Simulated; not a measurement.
# Layer-resolved density of states of 1T-PdTe₂ bilayer

The density of states of 1T-PdTe₂ bilayer, projected onto the atoms of each layer (PBE-D3(BJ), 42 × 42 k-points in the plane). Symbols along the top name the layers, the dashed line is the Fermi level. The brightest or darkest 1 % of values share one colour.

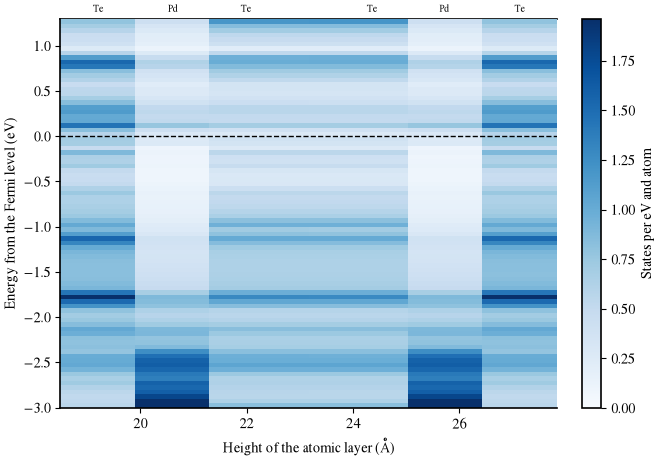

Within 1 eV of the Fermi level the Te layers at 19.2 and 27.1 Å have the most states, 0.77 per eV and atom, and the Pd layers at 20.6 and 25.7 Å the fewest, 0.28. Only some of the empty bands were computed, so the map stops below the last of them and may lack states near its top. Spin–orbit coupling is left out. The sheet is a model: the run doesn't tell whether it can be made.

Measured cost: 9.1 min on 4 threads of Arm Neoverse N1, shared host (SCF, bands and DOS, PBE-D3(BJ), Te2Pd, 6 atoms, k-mesh 42×42×1, cutoff 420 eV).
